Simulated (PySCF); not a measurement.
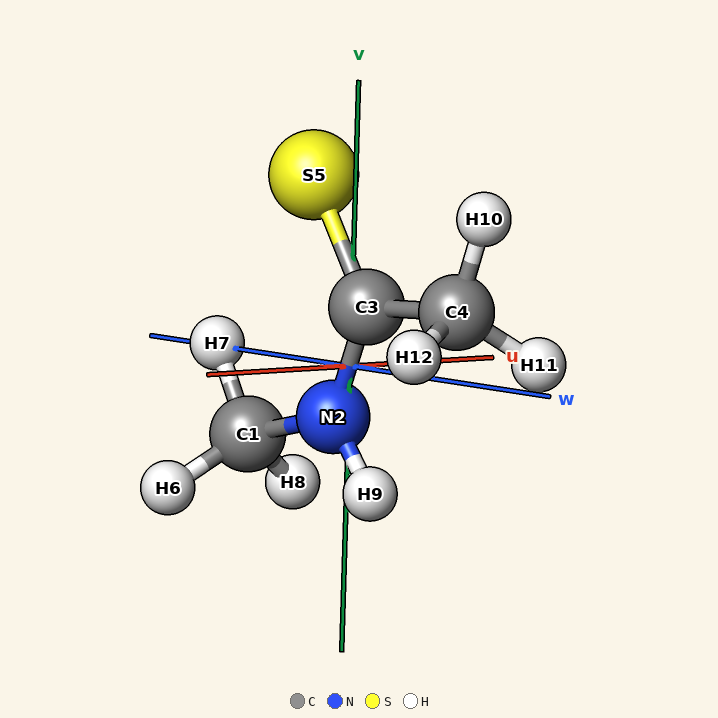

The lines u, v and w are the principal axes of the static dipole polarisability. The computed structure is the end point of a GFN2-xTB optimisation. No frequency run is at hand to confirm it as a minimum. Computed with PBE0/def2-SVPD (PySCF 2.14.0).

**Along which axis is the molecule most polarisable, and along which least?**

Most along v, least along u.

**Give the three principal values.**

u 51.5, v 85.5, w 73.7 bohr³; mean 70.2, anisotropy 30.0 bohr³.

The TDDFT PBE0/def2-SVPD run behind this (12 atoms in its input) took 27 s (wall time) on one thread of Arm Neoverse N1, with a peak memory of 0.7 GiB. The host was shared with other jobs, which can slow a run.
